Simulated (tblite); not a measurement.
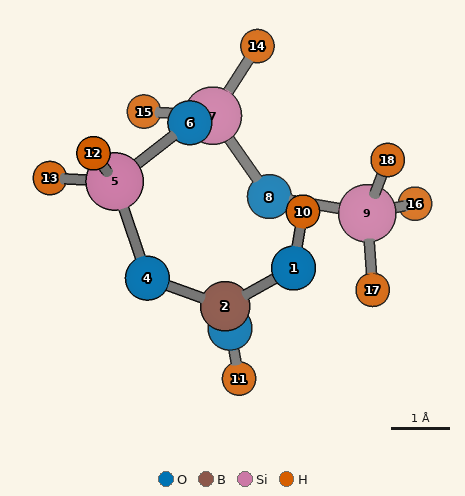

**Figure 1.** The structure as given in the input (ball-and-stick view, seen at a tilt; atoms are numbered from 1 in the order of the input). Bond lengths as drawn: B–O 1.48 to 1.52 Å, H–O 0.94 to 0.99 Å, H–Si 1.39 to 1.44 Å and O–Si 1.77 to 1.79 Å.

# Geometry relaxation of BSi₃H₉O₅

BSi₃H₉O₅, computed with GFN2-xTB geometry optimisation, gas phase (tblite 0.8.0).

## The input
```
{"job": {"kind": "relax", "xc": "GFN2-xTB", "basis": "xTB"}, "charge": 0, "multiplicity": 1}
O      1.556875    -1.257730     1.619585
B      0.402949    -1.222176     2.544609
O     -0.660304    -2.290431     2.371411
O     -0.107156     0.138996     2.927621
Si    -0.684063     1.354674     1.778529
O     -0.440479     0.771172     0.129443
Si    -1.558875    -0.361042    -0.692694
O     -1.235402    -2.022947    -0.156719
Si     0.208352    -2.975339    -0.579717
H      1.613788    -0.793462     0.748698
H     -0.745106    -3.047962     2.918774
H      0.057454     2.561133     1.944411
H     -2.032604     1.626278     2.009364
H     -1.330248    -0.280406    -2.116880
H     -2.900512    -0.000513    -0.417035
H     -0.173763    -4.016811    -1.456912
H      0.735970    -3.513031     0.613465
H      1.154488    -2.120959    -1.198118
```

The first line tells a small driver script what to run in tblite; the rest is the geometry in Å.

Launch command:
```bash
OMP_NUM_THREADS=1 python <driver script> task.json out
```

## Output
```
step      E/eV     max force
  0    -860.65500    4.253
  1    -861.95789    3.052
  2    -862.99096    2.192
  3    -863.17224    1.131
  4    -863.42035    0.916
  5    -863.48844    0.945
  6    -863.68785    1.346
  7    -863.81432    1.477
  8    -863.96970    1.190
  9    -864.09327    0.941
 10    -864.17521    0.960
 11    -864.24297    0.817
 12    -864.32784    0.757
 13    -864.42441    0.540
 14    -864.45341    0.404
 15    -864.47751    0.418
 16    -864.49186    0.433
 17    -864.50852    0.404
 18    -864.52501    0.291
 19    -864.53681    0.319
 20    -864.55202    0.303
 21    -864.56379    0.281
 22    -864.57124    0.194
 23    -864.57728    0.204
 24    -864.58580    0.245
 25    -864.59724    0.293
 26    -864.60863    0.277
 27    -864.61707    0.279
 28    -864.62323    0.220
 29    -864.62965    0.240
 30    -864.63698    0.224
 31    -864.64363    0.215
 32    -864.64980    0.338
 33    -864.65698    0.331
 34    -864.66495    0.275
 35    -864.67008    0.156
 36    -864.67319    0.127
 37    -864.67509    0.118
 38    -864.67695    0.105
 39    -864.67904    0.116
 40    -864.68089    0.091
 41    -864.68188    0.070
 42    -864.68270    0.060
 43    -864.68335    0.071
 44    -864.68401    0.061
 45    -864.68474    0.065
 46    -864.68554    0.058
 47    -864.68630    0.074
 48    -864.68695    0.089
 49    -864.68745    0.051
 50    -864.68786    0.054
 51    -864.68827    0.048
 52    -864.68878    0.061
 53    -864.68951    0.080
 54    -864.69046    0.071
 55    -864.69149    0.061
 56    -864.69234    0.069
 57    -864.69311    0.086
 58    -864.69384    0.062
 59    -864.69455    0.060
 60    -864.69507    0.053
 61    -864.69553    0.063
 62    -864.69600    0.058
 63    -864.69663    0.065
 64    -864.69735    0.061
 65    -864.69806    0.054
 66    -864.69863    0.050
 67    -864.69899    0.031
 68    -864.69922    0.032
 69    -864.69947    0.044
 70    -864.69988    0.063
 71    -864.70040    0.067
 72    -864.70084    0.048
 73    -864.70110    0.030
 74    -864.70126    0.036
 75    -864.70145    0.042
 76    -864.70174    0.044
 77    -864.70204    0.041
 78    -864.70226    0.031
 79    -864.70239    0.019
 80    -864.70247    0.021
 81    -864.70254    0.023
 82    -864.70261    0.025
 83    -864.70271    0.025
 84    -864.70283    0.032
 85    -864.70296    0.033
 86    -864.70306    0.023
 87    -864.70313    0.019
 88    -864.70320    0.018
 89    -864.70329    0.020
 90    -864.70340    0.028
 91    -864.70356    0.030
 92    -864.70375    0.037
 93    -864.70396    0.036
 94    -864.70414    0.029
 95    -864.70430    0.028
 96    -864.70448    0.028
 97    -864.70467    0.038
 98    -864.70486    0.034
 99    -864.70501    0.025
100    -864.70514    0.025
101    -864.70526    0.024
102    -864.70539    0.026
103    -864.70554    0.031
104    -864.70567    0.025
105    -864.70579    0.021
106    -864.70589    0.021
107    -864.70598    0.028
108    -864.70608    0.022
109    -864.70623    0.022
110    -864.70635    0.027
111    -864.70648    0.025
112    -864.70659    0.024
113    -864.70672    0.029
114    -864.70694    0.034
115    -864.70729    0.045
116    -864.70767    0.057
117    -864.70802    0.074
118    -864.70859    0.052
119    -864.70926    0.058
120    -864.70994    0.078
121    -864.71126    0.108
122    -864.71295    0.107
123    -864.71322    0.132
124    -864.71556    0.078
125    -864.71628    0.054
126    -864.71710    0.055
127    -864.71778    0.059
128    -864.71852    0.066
129    -864.71924    0.047
130    -864.71987    0.051
131    -864.72038    0.072
132    -864.72088    0.062
133    -864.72135    0.046
134    -864.72176    0.045
135    -864.72221    0.044
136    -864.72266    0.042
137    -864.72309    0.037
138    -864.72348    0.038
139    -864.72381    0.039
140    -864.72414    0.040
141    -864.72452    0.047
142    -864.72496    0.054
143    -864.72539    0.047
144    -864.72582    0.047
145    -864.72633    0.053
146    -864.72696    0.076
147    -864.72760    0.084
148    -864.72811    0.061
149    -864.72849    0.039
150    -864.72891    0.050
151    -864.72947    0.070
152    -864.73026    0.090
153    -864.73112    0.091
154    -864.73185    0.066
155    -864.73238    0.053
156    -864.73289    0.058
157    -864.73342    0.059
158    -864.73395    0.066
159    -864.73433    0.043
160    -864.73455    0.034
161    -864.73469    0.026
162    -864.73485    0.026
163    -864.73498    0.026
164    -864.73510    0.025
165    -864.73518    0.024
166    -864.73523    0.015
167    -864.73526    0.010
168    -864.73528    0.013
169    -864.73531    0.011
170    -864.73533    0.013
171    -864.73536    0.011
172    -864.73538    0.008
173    -864.73540    0.010
174    -864.73543    0.012
175    -864.73547    0.016
176    -864.73551    0.017
177    -864.73556    0.016
178    -864.73561    0.015
179    -864.73567    0.016
180    -864.73574    0.018
181    -864.73584    0.020
182    -864.73594    0.025
183    -864.73603    0.023
184    -864.73609    0.020
185    -864.73615    0.021
186    -864.73622    0.020
187    -864.73630    0.023
188    -864.73640    0.020
189    -864.73648    0.019
190    -864.73655    0.017
191    -864.73661    0.021
192    -864.73668    0.025
193    -864.73675    0.021
194    -864.73681    0.022
195    -864.73687    0.019
196    -864.73692    0.021
197    -864.73698    0.020
198    -864.73705    0.017
199    -864.73711    0.019
200    -864.73717    0.022
201    -864.73717    0.022
202    -864.73897    0.026
203    -864.74023    0.090
204    -864.74143    0.089
205    -864.74344    0.100
206    -864.74406    0.237
207    -864.74421    0.221
208    -864.74334    0.261
209    -864.74329    0.529
210    -864.74016    0.457
211    -864.74416    0.233
212    -864.74751    0.171
213    -864.74758    0.170
214    -864.74913    0.169
215    -864.75014    0.075
216    -864.75058    0.205
217    -864.75212    0.142
218    -864.75330    0.142
219    -864.75109    0.246
220    -864.75283    0.345
221    -864.74916    0.448
222    -864.75471    0.206
223    -864.75298    0.325
224    -864.75645    0.306
225    -864.75570    0.188
226    -864.76070    0.124
227    -864.75918    0.256
228    -864.76263    0.139
229    -864.76148    0.203
230    -864.76494    0.099
231    -864.75704    0.371
232    -864.76624    0.200
233    -864.75090    0.591
234    -864.76813    0.115
235    -864.76007    0.387
236    -864.76992    0.072
237    -864.76956    0.193
238    -864.77181    0.096
239    -864.77122    0.191
240    -864.77435    0.056
241    -864.77514    0.075
242    -864.77593    0.195
243    -864.77560    0.210
244    -864.77709    0.046
245    -864.77720    0.059
246    -864.77750    0.067
247    -864.77784    0.094
248    -864.77850    0.057
249    -864.77913    0.075
250    -864.77949    0.059
251    -864.77967    0.065
252    -864.77995    0.065
253    -864.78018    0.056
254    -864.78038    0.075
255    -864.78038    0.075
256    -864.78052    0.041
257    -864.78061    0.038
258    -864.78070    0.033
259    -864.78075    0.027
260    -864.78086    0.026
261    -864.78103    0.059
262    -864.78112    0.031
263    -864.78123    0.024
264    -864.78132    0.036
265    -864.78143    0.042
266    -864.78155    0.019
267    -864.78159    0.022
268    -864.78164    0.024
269    -864.78170    0.021
270    -864.78176    0.020
271    -864.78178    0.011
272    -864.78179    0.007
```

## Trajectory as extended XYZ (Å, eV, eV/Å), 6 of the 26 frames kept, from step=0 to step=272
```
18
Properties=species:S:1:pos:R:3:forces:R:3 step=0 energy=-860.65500
O     1.5569   -1.2577    1.6196   -1.7260  -0.1870   1.2620
B     0.4029   -1.2222    2.5446   -2.0210   1.4790  -3.4380
O    -0.6603   -2.2904    2.3714    2.7840   3.0050   0.8500
O    -0.1072    0.1390    2.9276    0.3250  -1.3340  -2.3860
Si   -0.6841    1.3547    1.7785    2.2470  -3.2990  -0.9170
O    -0.4405    0.7712    0.1294   -2.1510  -0.7770   1.3220
Si   -1.5589   -0.3610   -0.6927    2.6290  -1.5690   1.9950
O    -1.2354   -2.0229   -0.1567    1.4730   1.7840  -2.0720
Si    0.2084   -2.9753   -0.5797   -2.3840   1.6820   1.1290
H     1.6138   -0.7935    0.7487   -0.5600  -0.2210   1.7130
H    -0.7451   -3.0480    2.9188    0.1520  -0.4750   0.5000
H     0.0575    2.5611    1.9444    0.7130   0.3090  -0.0640
H    -2.0326    1.6263    2.0094   -1.5020  -0.0670   0.3010
H    -1.3302   -0.2804   -2.1169    0.4150   0.1330  -0.1360
H    -2.9005   -0.0005   -0.4170   -0.7310   0.0240   0.4580
H    -0.1738   -4.0168   -1.4569   -0.5590  -0.6840  -0.7390
H     0.7360   -3.5130    0.6135    0.2530  -0.4670   0.8090
H     1.1545   -2.1210   -1.1981    0.6440   0.6640  -0.5860
18
Properties=species:S:1:pos:R:3:forces:R:3 step=55 energy=-864.69149
O     1.4158   -1.4582    1.8220    0.0340  -0.0380  -0.0340
B     0.2349   -1.1438    2.4306    0.0130  -0.0300  -0.0100
O    -0.4805   -2.1293    3.0154   -0.0260   0.0170   0.0260
O    -0.1963    0.1289    2.5030   -0.0290   0.0010   0.0530
Si   -0.8053    1.3709    1.6870    0.0240  -0.0140  -0.0440
O    -1.2669    0.9003    0.2041   -0.0410   0.0100  -0.0160
Si   -1.5823   -0.3425   -0.7828   -0.0250   0.0350   0.0280
O    -0.6112   -1.5826   -0.4315   -0.0240   0.0160  -0.0220
Si    0.1799   -2.9730   -0.6821   -0.0030   0.0100   0.0280
H     1.8487   -0.7169    1.4018    0.0270  -0.0180  -0.0090
H    -0.0940   -2.9998    2.9161    0.0150   0.0450  -0.0030
H     0.2714    2.3335    1.4487   -0.0240  -0.0150   0.0220
H    -1.9746    1.8281    2.4241    0.0050  -0.0110  -0.0280
H    -1.2387    0.1658   -2.1053   -0.0110  -0.0020   0.0210
H    -2.9518   -0.7932   -0.5667    0.0200   0.0250  -0.0100
H    -0.4913   -3.6485   -1.7933   -0.0130  -0.0230  -0.0520
H     0.0524   -3.7653    0.5351    0.0100  -0.0130   0.0340
H     1.5511   -2.6249   -1.0385    0.0480   0.0040   0.0150
18
Properties=species:S:1:pos:R:3:forces:R:3 step=110 energy=-864.70635
O     1.4117   -1.6143    1.7956    0.0010   0.0020   0.0000
B     0.3110   -1.1426    2.4539    0.0000  -0.0060  -0.0060
O    -0.4233   -2.0041    3.1930   -0.0060  -0.0110   0.0010
O    -0.0156    0.1597    2.4136    0.0020   0.0040  -0.0150
Si   -0.8198    1.3431    1.6826    0.0040   0.0060   0.0000
O    -1.3509    0.8743    0.2247   -0.0070   0.0030   0.0100
Si   -1.6296   -0.3149   -0.8351    0.0010   0.0180   0.0110
O    -0.6148   -1.5405   -0.5756    0.0060   0.0060   0.0060
Si    0.1850   -2.9440   -0.6937    0.0070  -0.0020  -0.0110
H     1.8697   -0.9552    1.2763    0.0110  -0.0100   0.0070
H    -0.0930   -2.9026    3.1695   -0.0030   0.0140   0.0010
H     0.1749    2.3845    1.4373   -0.0160  -0.0040   0.0010
H    -1.9914    1.6938    2.4741   -0.0010  -0.0090   0.0000
H    -1.3125    0.2729   -2.1285    0.0080   0.0070  -0.0250
H    -2.9872   -0.8045   -0.6399   -0.0070   0.0000   0.0100
H    -0.3023   -3.5960   -1.9135   -0.0070  -0.0070   0.0000
H    -0.1533   -3.7419    0.4798    0.0070  -0.0080   0.0170
H     1.6027   -2.6180   -0.8262    0.0000  -0.0050  -0.0060
18
Properties=species:S:1:pos:R:3:forces:R:3 step=165 energy=-864.73518
O     1.6120   -1.7286    2.0247   -0.0090  -0.0050   0.0060
B     0.4542   -1.0907    2.3606    0.0010  -0.0110   0.0050
O    -0.5229   -1.7943    2.9814    0.0040  -0.0050  -0.0080
O     0.3003    0.2233    2.1122    0.0050   0.0000  -0.0080
Si   -0.8570    1.2693    1.6919    0.0070   0.0100  -0.0010
O    -1.5284    0.8299    0.2844   -0.0020  -0.0040  -0.0010
Si   -1.6712   -0.2845   -0.8782    0.0040  -0.0170   0.0160
O    -0.6244   -1.4942   -0.6576    0.0020  -0.0030   0.0050
Si    0.1264   -2.9276   -0.6880   -0.0150   0.0060  -0.0020
H     2.2546   -1.1750    1.5842    0.0030   0.0070  -0.0040
H    -0.3010   -2.7156    3.1200   -0.0020   0.0130  -0.0030
H    -0.0790    2.4782    1.4503   -0.0030  -0.0070   0.0050
H    -1.9458    1.3312    2.6576   -0.0030   0.0030   0.0030
H    -1.2927    0.3879   -2.1139   -0.0020  -0.0030  -0.0130
H    -3.0212   -0.8246   -0.7854   -0.0010   0.0060  -0.0030
H    -0.4257   -3.6656   -1.8283    0.0030   0.0060   0.0020
H    -0.1613   -3.6298    0.5589   -0.0080  -0.0060   0.0020
H     1.5445   -2.6400   -0.8870    0.0160   0.0100  -0.0010
18
Properties=species:S:1:pos:R:3:forces:R:3 step=220 energy=-864.75283
O     1.2551   -2.0377    2.3431   -0.0870  -0.0050   0.0170
B     0.1792   -1.1996    2.3387   -0.0910  -0.0210  -0.0230
O    -1.0640   -1.7122    2.5232    0.1150  -0.1580   0.0070
O     0.3495    0.1293    2.1659   -0.0100  -0.0550   0.0120
Si   -0.5608    1.3301    1.5690   -0.0490   0.0030  -0.0440
O    -1.4011    0.8301    0.2751    0.0690   0.0780   0.0840
Si   -1.8868   -0.4756   -0.5496    0.1130  -0.1590   0.0860
O    -0.7450   -1.6212   -0.5904    0.2300  -0.2050  -0.0760
Si    0.4890   -2.6494   -0.8676   -0.1540   0.2990   0.0730
H     2.0939   -1.6046    2.1988    0.0320   0.0200  -0.0010
H    -1.0889   -2.6714    2.5958    0.0390   0.2320  -0.0150
H     0.4505    2.2726    1.0985   -0.0460  -0.0470   0.0170
H    -1.5350    1.7956    2.5535    0.0500  -0.0210  -0.0520
H    -2.0577    0.0315   -1.8984   -0.0240   0.0460  -0.1000
H    -3.0363   -1.0697    0.1152   -0.0010  -0.0120  -0.0080
H     0.2957   -3.1663   -2.2289    0.0040   0.0570   0.0650
H     0.3659   -3.7298    0.1125    0.0140   0.0580  -0.0330
H     1.7580   -1.9019   -0.7660   -0.2030  -0.1090  -0.0090
18
Properties=species:S:1:pos:R:3:forces:R:3 step=272 energy=-864.78179
O     1.0574   -2.4021    2.4451   -0.0010  -0.0020   0.0020
B     0.1578   -1.3828    2.3593    0.0040   0.0010  -0.0020
O    -1.1480   -1.6359    2.6109   -0.0040  -0.0060   0.0010
O     0.5636   -0.1352    2.0433    0.0020  -0.0020   0.0000
Si   -0.1387    1.1852    1.4192   -0.0040   0.0000  -0.0030
O    -1.2748    0.8106    0.3292    0.0000   0.0000   0.0020
Si   -2.0559   -0.4405   -0.3424   -0.0010   0.0030   0.0010
O    -1.0664   -1.6984   -0.5817    0.0020  -0.0010   0.0000
Si    0.3560   -2.3444   -1.0037   -0.0020  -0.0050   0.0020
H     1.9601   -2.1555    2.2504    0.0010   0.0010   0.0000
H    -1.3355   -2.5579    2.7890    0.0000   0.0050  -0.0010
H     0.9705    1.8083    0.7079    0.0030   0.0020  -0.0020
H    -0.8081    1.9535    2.4603   -0.0020   0.0000   0.0010
H    -2.4558    0.0934   -1.6376   -0.0010   0.0000   0.0000
H    -3.0951   -0.9435    0.5386    0.0000   0.0000   0.0000
H     0.3168   -2.5040   -2.4589    0.0000   0.0010   0.0010
H     0.3913   -3.6310   -0.3118    0.0000   0.0020  -0.0030
H     1.4667   -1.4676   -0.6281    0.0020   0.0000   0.0000
```

## Summary

```json
{"quantity": "outcome", "value": "converged"}
{"quantity": "total energy", "value": "−864.7818 eV"}
{"quantity": "hardware", "value": "1 CPU thread, shared host"}
{"quantity": "wall time", "value": "11 s"}
{"quantity": "peak memory", "value": "0.18 GiB"}
```

Hardware used: one thread of Intel Xeon 6975P-C. The machine was shared with other jobs.
